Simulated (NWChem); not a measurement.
## Geometry relaxation of TiO$_{2}$

TiO$_{2}$, SMILES [O]=[Ti]=[O], computed with r2SCAN/6-31G*/SBKJC-VDZ, RKS, core potentials sbkjc ecp (NWChem 7.3.0).

The run did not end well. The atoms were displaced at random from an optimised geometry.

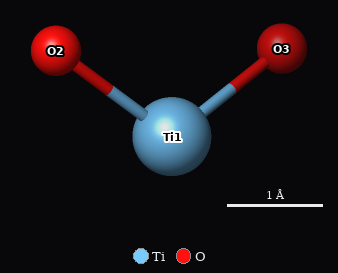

*The starting structure (ball-and-stick view, seen at a tilt; atoms are numbered from 1 in the order of the input). Sticks mark near contacts.*

What the run reported:

| quantity | value |
| --- | --- |
| outcome | stopped at the time limit |
| hardware | 1 thread of Intel Xeon (Sapphire Rapids), 64 GiB of memory available, shared host |
| wall time | 3.5 min |
| peak memory | 0.11 GiB |

Diagnosis:

The run was cut off by its time limit, so the output is incomplete.

Input file:
```python
from ase import Atoms
from ase.calculators.nwchem import NWChem
from ase.optimize import BFGS

mol = Atoms(['Ti', 'O', 'O'], positions=[
    [-0.036362, 0.051254, -0.594489],
    [1.407683, 0.021750, 0.293531],
    [-1.386095, 0.066020, 0.345786],
])

calc = NWChem(
    label='struct',
    theory='dft',
    memory='2200 mb',
    basis={'Ti': '"sbkjc vdz ecp"', 'O': '6-31G*'},
    ecp={'Ti library': '"sbkjc ecp"'},
    dft={'xc': 'r2scan', 'mult': '1', 'grid': 'coarse', 'iterations': '150', 'mulliken': None, 'print': 'low'},
)
mol.calc = calc

opt = BFGS(mol, trajectory="opt.traj")
done = opt.run(fmax=0.05, steps=60)
print("converged:", done)
print(f"energy = {mol.get_potential_energy():.6f} eV")
for s, p in zip(mol.symbols, mol.positions):
    print(f"{s:2s} {p[0]:11.6f} {p[1]:11.6f} {p[2]:11.6f}")
```

File struct.nwi:
```
title "struct"

permanent_dir struct

scratch_dir struct

start struct

geometry units angstrom nocenter noautosym noautoz
  Ti -1.9131749580978217e-02 5.1048453771898331e-02 -6.0444675566949813e-01
  O  1.3647549174793236e+00 2.2439092946393856e-02 2.9354628705227032e-01
  O  -1.3603953757780043e+00 6.5538348110281711e-02 3.5572855744092591e-01
end

memory 2200 mb

basis noprint
  Ti library "sbkjc vdz ecp"
   O library 6-31G*
end

ecp
  Ti library "sbkjc ecp"
end
dft
  xc r2scan
  mult 1
  grid coarse
  iterations 150
  mulliken
  print low
end

task dft gradient
```

Run as:
```bash
export ASE_NWCHEM_COMMAND="nwchem PREFIX.nwi > PREFIX.nwo"
python run.py
```

Trajectory as extended XYZ (Å, eV, eV/Å), 6 frames, from step=0 to step=5:
```
3
Properties=species:S:1:pos:R:3:forces:R:3 step=0 energy=-5672.42425
Ti   -0.0364    0.0512   -0.5945    1.5050  -0.0289   0.6694
O     1.4077    0.0217    0.2935   -1.5138   0.0300  -0.8020
O    -1.3861    0.0660    0.3458    0.0088  -0.0011   0.1325
3
Properties=species:S:1:pos:R:3:forces:R:3 step=1 energy=-5672.46030
Ti   -0.0149    0.0508   -0.5849   -0.3359   0.0069  -0.2137
O     1.3861    0.0222    0.2821    0.0082  -0.0017   0.2190
O    -1.3860    0.0660    0.3477    0.3278  -0.0052  -0.0053
3
Properties=species:S:1:pos:R:3:forces:R:3 step=2 energy=-5672.46284
Ti   -0.0185    0.0509   -0.5873   -0.0037   0.0012  -0.1648
O     1.3856    0.0222    0.2845   -0.1634   0.0020   0.0871
O    -1.3819    0.0659    0.3477    0.1671  -0.0032   0.0777
3
Properties=species:S:1:pos:R:3:forces:R:3 step=3 energy=-5672.46533
Ti   -0.0203    0.0510   -0.5925    0.1398  -0.0015  -0.0930
O     1.3809    0.0222    0.2878   -0.2086   0.0033   0.0019
O    -1.3753    0.0658    0.3495    0.0688  -0.0018   0.0910
3
Properties=species:S:1:pos:R:3:forces:R:3 step=4 energy=-5672.46794
Ti   -0.0210    0.0511   -0.6019    0.1880  -0.0030   0.0008
O     1.3697    0.0224    0.2929   -0.1435   0.0028  -0.0635
O    -1.3634    0.0656    0.3538   -0.0445   0.0003   0.0626
3
Properties=species:S:1:pos:R:3:forces:R:3 step=5 energy=-5672.46841
Ti   -0.0198    0.0511   -0.6044    0.0673  -0.0012   0.0117
O     1.3655    0.0224    0.2938   -0.0442   0.0009  -0.0292
O    -1.3605    0.0655    0.3554   -0.0231   0.0003   0.0175
```

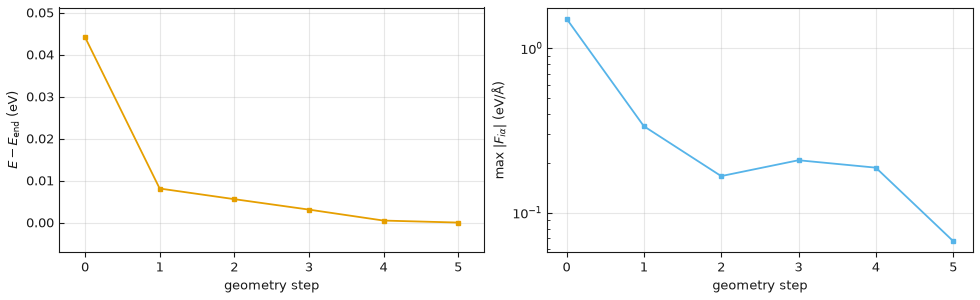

*Progress of the relaxation, step by step (steps are counted from 0).*

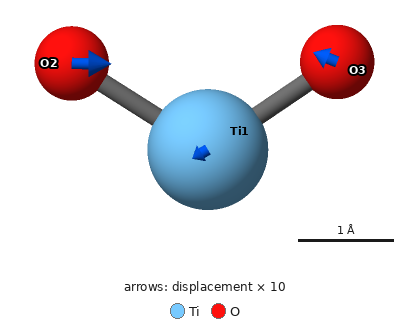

*The starting structure with the displacements as blue arrows, magnified 10 times (ball-and-stick view, seen on its broad side). The two geometries are laid on each other by the best rigid fit.*

The run was cut off at its time limit before the relaxation converged, so the last structure is only a point on the way. O2 moves most after the best rigid fit: 0.042 Å. Largest moves by element: O 0.042 Å, Ti 0.019 Å. Distances before and after: Ti1–O2 1.695 → 1.651 Å. Among the angles that change: O2–Ti1–O3 113.6° → 111.4°. After 5 geometry steps the energy has fallen by 0.044 eV. Largest force component: 1.5 eV/Å at the start, 0.067 eV/Å at the end. (Atoms are counted from 1 in the order of the input.)
